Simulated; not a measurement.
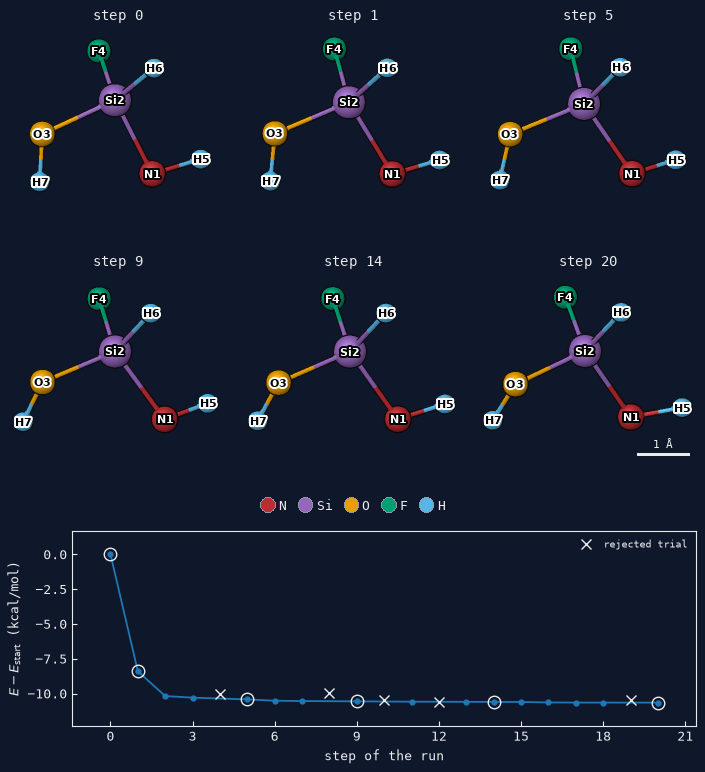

Frames of a relaxation of SiNH₃OF (multiplicity 2), marked on the history of the run. The picture is a ball-and-stick view, seen at a tilt.

The run prepares the start of a later molecular dynamics calculation, from a guessed geometry.

These are results of UKS PBE0/def2-SVP, not measurements.

Input file:
```yaml
crystal:
  periodic: [false, false, false]
  atoms:
    - { symbol: "N", position_ang: [-0.3206, 0.7753, -0.9705] }
    - { symbol: Si, position_ang: [-0.1146, -0.162, 0.4347] }
    - { symbol: O, position_ang: [1.4111, -0.6372, 0.1488] }
    - { symbol: F, position_ang: [-0.9995, -1.4198, 0.3722] }
    - { symbol: H, position_ang: [-1.3501, 1.1024, -0.9826] }
    - { symbol: H, position_ang: [-0.2583, 0.6282, 1.6869] }
    - { symbol: H, position_ang: [1.6933, -0.3548, -0.7352] }
magnetization:
  spin_polarized: true
  initial_magnetization: 1
basis:
  gaussian: { orbitals: def2-SVP }
hamiltonian:
  xc: pbe0
relax:
  f_tol: 0.02
  max_steps: 40
```

Run as
```bash
dft run input.yaml --threads 2 --pin off --max-ram 3072MiB --backend cpu --events-out ev --progress --plain --runs-dir out
```

**Describe the path.**

H7 moves most after the best rigid fit: 0.36 Å. Largest moves by element: H 0.36 Å, N 0.28 Å, O 0.23 Å, Si 0.09 Å, F 0.07 Å. Near-neighbour distances that change, for instance: Si2–F4 1.539 → 1.621 Å, N1–H5 1.080 → 1.027 Å, N1–Si2 1.702 → 1.754 Å, Si2–O3 1.623 → 1.640 Å. Among the angles between lasting bonds that change: N1–Si2–O3 97.4° → 108.6°, Si2–N1–H5 106.9° → 115.3°, O3–Si2–H6 113.2° → 106.9°. Among other motions, groups turn about Si2–O3 by about 35°, N1–Si2 by about 25°. The energy falls by 10.6 kcal/mol in 15 accepted moves (20 points after the start). The largest force component goes from 3 to 0.013 eV/Å. The line search rejected the trial steps at points 4, 8, 10, 12, 19 of the run, counted from 0. The run took 83 s on 2 threads of Arm Neoverse N1 (shared host), peak memory 0.18 GiB. From step 0 to 1: N1 moves most (0.11 Å), energy −8.40 kcal/mol. From step 1 to 5: H7 moves most (0.11 Å), energy −2.01 kcal/mol. From step 5 to 9: H7 moves most (0.17 Å), energy −0.14 kcal/mol. From step 9 to 14: N and H atoms move most (0.08 Å), energy −0.04 kcal/mol. From step 14 to 20: H5 moves most (0.14 Å), energy −0.05 kcal/mol.
